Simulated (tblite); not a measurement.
## C5H5Cl3Si: relaxed scan

System: C5H5Cl3Si, SMILES Cl[Si](Cl)(Cl)C1C=CC=C1.
Method: GFN2-xTB relaxed scan under a harmonic restraint, gas phase (tblite 0.8.0).

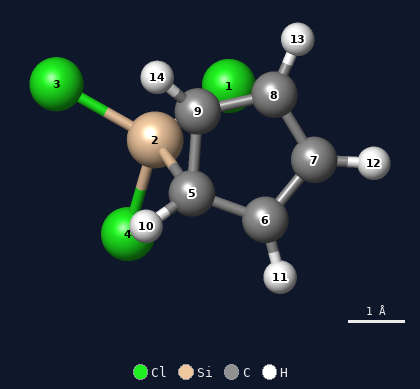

**Figure 1.** The structure (ball-and-stick view, seen at a tilt; atoms are numbered from 1 in the order of the input). Bond lengths as drawn: Cl–Si 2.02 to 2.06 Å, C–C 1.38 to 1.48 Å, C–H 1.07 to 1.08 Å and C–Si 2.10 Å.

Input:
```
{"job": {"xc": "GFN2-xTB", "basis": "xTB", "coordinate": [["d", [1, 4], 1], ["d", [1, 8], -1]], "kind": "drive"}, "charge": 0, "multiplicity": 1}
Cl     1.345301    -0.907309     2.030158
Si     1.593609     0.112936     0.302932
Cl     2.693645     1.806502     0.552345
Cl     2.812155    -1.106714    -0.818410
C      0.011213     0.266880    -1.067265
C     -0.792812    -0.888899    -1.000723
C     -1.555124    -0.839685     0.154136
C     -1.286295     0.339473     0.836752
C     -0.296820     1.054379     0.145237
H      0.416174     0.682473    -1.973154
H     -0.787273    -1.682478    -1.724315
H     -2.252242    -1.593389     0.472073
H     -1.719675     0.636400     1.774297
H     -0.153808     2.117780     0.228974
```

The first line tells a small driver script what to run in tblite; the rest is the geometry in Å.

Hardware: 1 CPU thread, shared host.

Launch command:
```bash
OMP_NUM_THREADS=1 python <driver script> task.json out
```

The program's output:
```
point  coordinate     E/eV
  0      0.098     -780.77371
  1      0.240     -780.82531
  2      0.374     -780.94007
  3      0.492     -781.07111
  4      0.601     -781.19095
  5      0.702     -781.28374
  6      0.802     -781.35156
  7      0.898     -781.38329
```

Key numbers:

- outcome: converged
- wall time: 2.3 s
- peak memory: 0.19 GiB

Hardware used: one thread of Arm Neoverse V1. The machine was shared with other jobs.
